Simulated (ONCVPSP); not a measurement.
# Molybdenum: generating and testing an ONCV potential

Do these settings give a usable potential? It is generated, then checked for transferability, scattering, ghosts and hardness.

Method: ONCVPSP 4.0.1.1 (patched build), LDA (Perdew-Wang 92), scalar-relativistic.

### Step 1. The atom and the settings

The settings as typed:

```
element                 : molybdenum (Mo, Z = 42)
type                    : optimised norm-conserving Vanderbilt (ONCV)
frozen core             : [Ar] 3d10 4s2
valence charge          : 12
reference configuration : 4p6 4d5 5s0.5 (charge +0.5)
partial waves           : 5s: rc 3.10 bohr, ncon 5, nbas 8, qcut 1.9 1/bohr, 2 projectors, debl 1.8 Ha; 4p: rc 1.20 bohr, ncon 5, nbas 9, qcut 6.2 1/bohr, 3 projectors, debl 2.5 Ha; 4d: rc 2.60 bohr, ncon 3, nbas 8, qcut 5.7 1/bohr, 2 projectors, debl 1.2 Ha
local potential         : polynomial inside 1.10 bohr (lpopt 1, dvloc0 0 Ha)
core correction         : Teter function, fcfact 3.75, rcfact 1
```

### Step 2. The generation run

Input file Mo.dat:

```
# ATOM AND REFERENCE CONFIGURATION
# atsym  z   nc   nv     iexc    psfile
  Mo 42.00    7    3  -001012      upf
#
#   n    l    f
    1    0    2.00
    2    0    2.00
    2    1    6.00
    3    0    2.00
    3    1    6.00
    3    2   10.00
    4    0    2.00
    4    1    6.00
    4    2    5.00
    5    0    0.50
#
# PSEUDOPOTENTIAL AND OPTIMIZATION
# lmax
    2
#
#   l,   rc,      ep,       ncon, nbas, qcut
    0    3.10    0.00    5    8    1.90
    1    1.20    0.00    5    9    6.20
    2    2.60    0.00    3    8    5.70
#
# LOCAL POTENTIAL
# lloc, lpopt,  rc(5),   dvloc0
    4    1    1.10    0.00
#
# VANDERBILT-KLEINMAN-BYLANDER PROJECTORs
# l, nproj, debl
    0    2    1.80
    1    3    2.50
    2    2    1.20
#
# MODEL CORE CHARGE
# icmod, fcfact, rcfact
    3    3.75    1.00
#
# LOG DERIVATIVE ANALYSIS
# epsh1, epsh2, depsh
   -3.00    5.00    0.02
#
# OUTPUT GRID
# rlmax, drl
    6.00    0.01
#
# TEST CONFIGURATIONS
# ncnf
    4
# nvcnf
#   n    l    f
    3
    4    1    6.00
    4    2    5.00
    5    0    1.00
#
    3
    4    1    6.00
    4    2    5.00
    5    0    0.00
#
    3
    4    1    6.00
    4    2    4.00
    5    0    0.00
#
    3
    4    1    6.00
    4    2    2.00
    5    0    0.00
#
```

On the command line:

```
$ oncvpsp.x < Mo.dat > Mo.out
```

What the program wrote to Mo.out (without the consistency checks and plot data):

```text
ONCVPSP  (Optimized Norm-Conservinng Vanderbilt PSeudopotential)
scalar-relativistic version 4.0.1.1, modified

#   n    l    f        energy (Ha)
    1    0    2.00    -7.2757931E+02
    2    0    2.00    -1.0288593E+02
    2    1    6.00    -9.2060275E+01
    3    0    2.00    -1.7589982E+01
    3    1    6.00    -1.4042617E+01
    3    2   10.00    -8.2513207E+00
    4    0    2.00    -2.4875559E+00
    4    1    6.00    -1.5387276E+00
    4    2    5.00    -2.6313870E-01
    5    0    0.50    -2.6285204E-01

Reference configufation results
  iterations    25
  all-electron total energy (Ha)   -4.04431419D+03

Begin loop to  construct optimized pseudo wave functions
and semi-local pseudopoentials for all angular momenta

   Wellstate for l =  0  n =  7
     eigenvalue =   1.5371
     asymptotic potential =   2.0371
     half-point radius =  4.9491

Calculating optimized projector #   1

 for l=   0

    Fraction of norm inside rc  0.461304
    Optimizing pswf for qcut=   1.90 a_B^-1,  ecut=   1.81 Ha
    Residual kinetic energy error=  7.14D-03 Ha

    Energy error per electron        Cutoff
         Ha          eV             Ha
         0.01000     0.27211        1.57
         0.00100     0.02721        6.01
         0.00010     0.00272       14.25
         0.00001     0.00027       17.02

Calculating optimized projector #   2

 for l=   0

    Fraction of norm inside rc  0.213820
    Optimizing pswf for qcut=   1.90 a_B^-1,  ecut=   1.81 Ha
    Residual kinetic energy error=  2.54D-01 Ha

    Energy error per electron        Cutoff
         Ha          eV             Ha
         0.01000     0.27211        6.35
         0.00100     0.02721       15.52
         0.00010     0.00272       19.21
         0.00001     0.00027       21.96

   Wellstate for l =  1  n =  6
     eigenvalue =   0.9613
     asymptotic potential =   1.4613
     half-point radius =  4.3923

   Wellstate for l =  1  n =  6
     eigenvalue =   3.4613
     asymptotic potential =   3.9613
     half-point radius =  2.4737

Calculating optimized projector #   1

 for l=   1

    Fraction of norm inside rc  0.510976
    Optimizing pswf for qcut=   6.21 a_B^-1,  ecut=  19.28 Ha
    Residual kinetic energy error=  1.24D-02 Ha

    Energy error per electron        Cutoff
         Ha          eV             Ha
         0.01000     0.27211       20.56
         0.00100     0.02721      120.91
         0.00010     0.00272      171.42
         0.00001     0.00027      191.47

Calculating optimized projector #   2

 for l=   1

    Fraction of norm inside rc  0.046993
    Optimizing pswf for qcut=   6.21 a_B^-1,  ecut=  19.28 Ha
    Residual kinetic energy error=  2.95D-03 Ha

    Energy error per electron        Cutoff
         Ha          eV             Ha
         0.01000     0.27211        8.64
         0.00100     0.02721       37.44
         0.00010     0.00272      197.38
         0.00001     0.00027      235.73

Calculating optimized projector #   3

 for l=   1

    Fraction of norm inside rc  0.059317
    Optimizing pswf for qcut=   6.21 a_B^-1,  ecut=  19.28 Ha
    Residual kinetic energy error=  9.54D-03 Ha

    Energy error per electron        Cutoff
         Ha          eV             Ha
         0.01000     0.27211       18.84
         0.00100     0.02721       53.50
         0.00010     0.00272      169.37
         0.00001     0.00027      290.12

   Wellstate for l =  2  n =  6
     eigenvalue =   0.9369
     asymptotic potential =   1.4369
     half-point radius =  5.5564

Calculating optimized projector #   1

 for l=   2

    Fraction of norm inside rc  0.800456
    Optimizing pswf for qcut=   5.71 a_B^-1,  ecut=  16.28 Ha
    Residual kinetic energy error=  1.07D-06 Ha

    Energy error per electron        Cutoff
         Ha          eV             Ha
         0.01000     0.27211        9.26
         0.00100     0.02721       11.58
         0.00010     0.00272       13.34
         0.00001     0.00027       14.86

Calculating optimized projector #   2

 for l=   2

    Fraction of norm inside rc  0.164438
    Optimizing pswf for qcut=   5.71 a_B^-1,  ecut=  16.28 Ha
    Residual kinetic energy error=  7.15D-06 Ha

    Energy error per electron        Cutoff
         Ha          eV             Ha
         0.01000     0.27211        9.77
         0.00100     0.02721       12.43
         0.00010     0.00272       14.27
         0.00001     0.00027       16.84

Construct Vanderbilt / Kleinmman-Bylander projectors

B matrix Hermiticity error, ll=   0
   1   2   -6.9318E-05

  Orthonormal projector coefficients  7.4364E+00  7.8924E-01

B matrix Hermiticity error, ll=   1
   1   2   -2.4755E-04
   1   3   -6.5585E-04
   2   3   -1.2622E-04

  Orthonormal projector coefficients -1.8026E+02  9.4295E+00  2.5132E+00

B matrix Hermiticity error, ll=   2
   1   2   -7.1724E-05

  Orthonormal projector coefficients  6.2638E+00 -6.5605E-01

Model core correction analysis
  based on d2Exc/dn_idn_j

d2excae - all-electron derivatives

   -2.635544D-02   -1.643643D-02   -3.148060D-03
   -1.643651D-02   -1.775239D-02   -1.264893D-02
   -3.147808D-03   -1.264065D-02   -3.072981D-02

d2excps - pseudofunction derivatives with no core correction

   -3.697559D-02   -1.933320D-02   -3.352305D-03
   -1.933357D-02   -2.052425D-02   -1.346037D-02
   -3.352087D-03   -1.345212D-02   -3.092283D-02

rms 2nd derivative error    3.925594E-03

rmatch, rhocmatch    0.8386    7.9943

Teter function model core charge with specified parameters

d2excps - pseudofunction derivatives with core correction

   -3.463951D-02   -1.895755D-02   -3.315180D-03
   -1.895784D-02   -2.045363D-02   -1.345445D-02
   -3.314953D-03   -1.344620D-02   -3.092221D-02

rms 2nd derivative error    3.162739E-03

Pseudoatom total energy  -46.050882

Diagnostic tests using Vanderbilt-Kleinman-Bylander pseudopotentials
  1 or more projectors used as specified by nproj input data

   l    rcore       rmatch      e in        delta e   norm test  slope test

   0   3.1082112   3.2025832  -0.2628520  -0.0000004   1.0000149   1.0000211
   0   3.1082112   3.2025832   1.5371480   0.0000161   1.0001200   1.0001200

   1   1.2006919   1.2371475  -1.5387276  -0.0000191   1.0001304   1.0001780
   1   1.2006919   1.2371475   0.9612724   0.0000076   1.0003942   1.0003942
   1   1.2006919   1.2371475   3.4612724   0.0000249   1.0005541   1.0005541

   2   2.6131785   2.6925202  -0.2631387  -0.0000106   1.0000293   0.9999999
   2   2.6131785   2.6925202   0.9368613  -0.0000229   1.0001043   1.0001043

 Testing for bound ghosts
   n   l    E NL Schr. Eq   E Basis Diag.   E Cutoff

       0                       -3.029930     27.02  WARNING - GHOST(-)
   1   0       -0.262852       -0.262390     27.02

       1                      -25.820617    346.18  WARNING - GHOST(-)
   2   1       -1.538747       -1.536414    346.18

   3   2       -0.263149       -0.262902     50.51

 Testing for highly-localized positive-energy ghosts
       l    <radius>/rc     E Basis Diag.   E Cutoff

       1        0.549498       73.116725    346.18  WARNING - GHOST(+)

Test configuration 0

   n   l     f        eae           eps        diff
   1   0  2.0000 -727.57931186
   2   0  2.0000 -102.88592619
   2   1  6.0000  -92.06027507
   3   0  2.0000  -17.58998209
   3   1  6.0000  -14.04261691
   3   2 10.0000   -8.25132065
   4   0  2.0000   -2.48755591
   4   1  6.0000   -1.53872762   -1.53874673   -1.91D-05
   4   2  5.0000   -0.26313870   -0.26314932   -1.06D-05
   5   0  0.5000   -0.26285204   -0.26285243   -3.93D-07

    Total energies and differences
      AE_ref= -4.04431419D+03  AE_tst= -4.04431419D+03  dif=  0.00D+00
      PS_ref= -4.60508824D+01  PS_tst= -4.60508824D+01  dif=  8.53D-14
      PSP excitation error= -8.53D-14

Test configuration 1

   n   l     f        eae           eps        diff
   1   0  2.0000 -727.45945105
   2   0  2.0000 -102.76783304
   2   1  6.0000  -91.94205732
   3   0  2.0000  -17.47134622
   3   1  6.0000  -13.92398728
   3   2 10.0000   -8.13283902
   4   0  2.0000   -2.36756320
   4   1  6.0000   -1.41815083   -1.41899228   -8.41D-04
   4   2  5.0000   -0.14452442   -0.14455470   -3.03D-05
   5   0  1.0000   -0.15883059   -0.15875374    7.69D-05

    Total energies and differences
      AE_ref= -4.04431419D+03  AE_tst= -4.04441928D+03  dif= -1.05D-01
      PS_ref= -4.60508824D+01  PS_tst= -4.61559731D+01  dif= -1.05D-01
      PSP excitation error= -2.93D-07

Test configuration 2

   n   l     f        eae           eps        diff
   1   0  2.0000 -727.71109662
   2   0  2.0000 -103.01559804
   2   1  6.0000  -92.19009425
   3   0  2.0000  -17.72022249
   3   1  6.0000  -14.17284827
   3   2 10.0000   -8.38138147
   4   0  2.0000   -2.61900844
   4   1  6.0000   -1.67066801   -1.66970402    9.64D-04
   4   2  5.0000   -0.39170803   -0.39170827   -2.37D-07

    Total energies and differences
      AE_ref= -4.04431419D+03  AE_tst= -4.04415550D+03  dif=  1.59D-01
      PS_ref= -4.60508824D+01  PS_tst= -4.58921252D+01  dif=  1.59D-01
      PSP excitation error= -6.45D-05

Test configuration 3

   n   l     f        eae           eps        diff
   1   0  2.0000 -728.14659595
   2   0  2.0000 -103.45544165
   2   1  6.0000  -92.62956631
   3   0  2.0000  -18.15775274
   3   1  6.0000  -14.61036340
   3   2 10.0000   -8.81934095
   4   0  2.0000   -3.04557726
   4   1  6.0000   -2.09099591   -2.08863077    2.37D-03
   4   2  4.0000   -0.77384538   -0.77158723    2.26D-03

    Total energies and differences
      AE_ref= -4.04431419D+03  AE_tst= -4.04357849D+03  dif=  7.36D-01
      PS_ref= -4.60508824D+01  PS_tst= -4.53159795D+01  dif=  7.35D-01
      PSP excitation error=  7.98D-04

Test configuration 4

   n   l     f        eae           eps        diff
   1   0  2.0000 -729.25649063
   2   0  2.0000 -104.58089164
   2   1  6.0000  -93.75395772
   3   0  2.0000  -19.26643746
   3   1  6.0000  -15.71892293
   3   2 10.0000   -9.93011698
   4   0  2.0000   -4.09226716
   4   1  6.0000   -3.11530076   -3.09973827    1.56D-02
   4   2  2.0000   -1.70858323   -1.68787107    2.07D-02

    Total energies and differences
      AE_ref= -4.04431419D+03  AE_tst= -4.04112870D+03  dif=  3.19D+00
      PS_ref= -4.60508824D+01  PS_tst= -4.28852274D+01  dif=  3.17D+00
      PSP excitation error=  1.98D-02
```

Wall time 7 s (1 thread of Neoverse-N1, shared host).

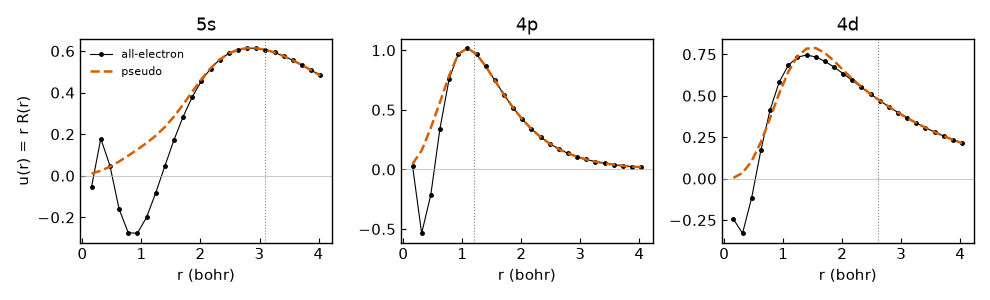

Bound waves of the atom and their pseudo partners (5s, 4p, 4d), with the matching radii dotted. The curves join 26 sampled radii, too few to resolve the innermost nodes.

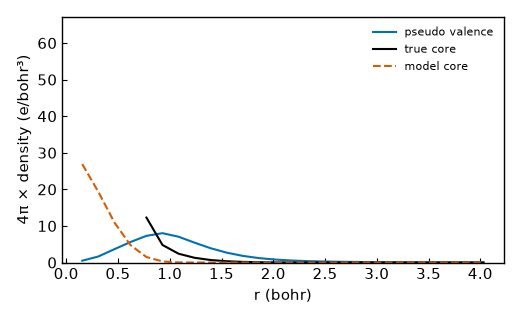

Valence density, true core and model core. The true core is left out near the nucleus, where the program caps it.

### Step 3. Transferability, from the output's test configurations

Energies count from the reference configuration 4p6 4d5 5s0.5; the error is all-electron less pseudo.

| valence configuration | charge | ΔE all-electron (eV) | error AE − PS (meV) |
| --- | --- | --- | --- |
| 4p6 4d5 5s1 | 0 | -2.860 | 0.0 |
| 4p6 4d5 5s0 | +1 | 4.318 | -1.8 |
| 4p6 4d4 5s0 | +2 | 20.019 | +22 |
| 4p6 4d2 5s0 | +4 | 86.681 | +539 |

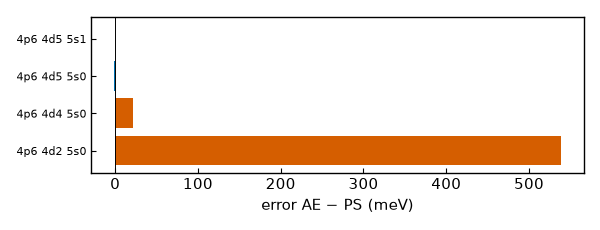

Error of the potential in each test configuration.

### Step 4. Logarithmic derivatives

Taken from the files of the generation run. The phase is arctan(r·R′/R) of the radial function R, unwrapped, with energies in Ha. A pole is an energy at which the radial function vanishes at the test radius. The pseudo phase is shifted by a multiple of π to meet the all-electron one at the reference energy. Levels narrower than the energy grid can be missing from the poles. The last column is the largest difference on the grid between −0.5 and +0.5 Ha.

| channel | radius (bohr) | reference (Ha) | poles AE | poles PS | window around the reference with phases within 0.05 rad (Ha) | largest difference near zero (rad) |
| --- | --- | --- | --- | --- | --- | --- |
| s | 3.15 | -0.26 | -2.48, 0.42, 3.46 | 0.42, 2.93, 4.25 | -2.5 to 2.9 | 0.001 |
| p | 1.22 | -1.54 | 2.73 | 2.73 | the whole range | 0.000 |
| d | 2.64 | -0.26 | -0.02, 2.86 | -0.01, 2.99 | below 3.7 | 0.001 |

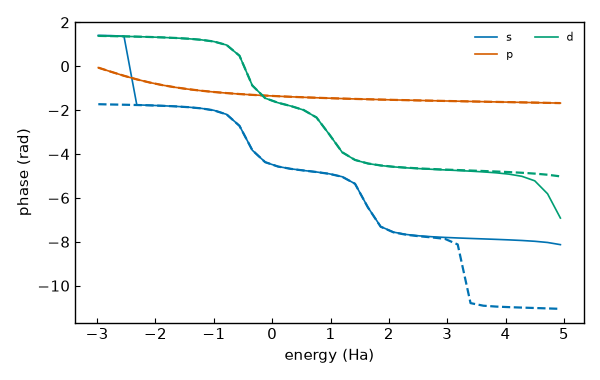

All-electron (solid) and pseudo (dashed) phases against energy.

### Step 5. Plane-wave cutoff and ghosts

From the same output: the cutoffs (Ha) at which the residual kinetic energy of the hardest occupied pseudo-wave falls to 1 and 0.1 mHa per electron are 121 Ha and 171 Ha.

The program's own ghost test: GHOST(-) flagged for s at -82.4 eV, p at -702.6 eV; GHOST(+) flagged for p at 1989.6 eV.

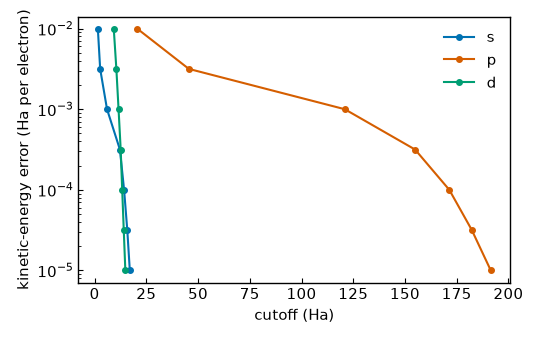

Convergence profile of the first projector's wave in each channel.

### Step 6. Results

| quantity | value |
| --- | --- |
| cutoffs for 1 and 0.1 mHa per electron, occupied waves | 121 Ha and 171 Ha |
| bound ghosts | s at -82.45 eV, p at -702.61 eV |
| GHOST(+) flags | p at 1990 eV |
| largest test error (AE − PS) | +539 meV, for 4p6 4d2 5s0 |
| largest phase difference near zero energy, channels read | 0.001 rad |
| rms error of d²Exc/dn², without and with the model core | 3.93 and 3.16 mHa |

What this shows: A bound ghost (s, p) makes it unfit for use: electrons can fall into a state that the atom doesn't have. The worst unpolarised test, 4p6 4d2 5s0, is off by 539 meV on 86.7 eV; by total energies transferability rates as poor. That test lies far up in energy; among those under 40 eV, nearer to bonding, the largest error is 22 meV. It counts as very hard, with 121 Ha needed at the looser tolerance. At the looser tolerance the 4p wave is the slowest; 4d needs 12 Ha. Near zero energy the phases of the channels with partial waves agree within 0.001 rad. The program also flags highly localised states, GHOST(+) (p). All of this concerns the isolated atom, not yet a solid.
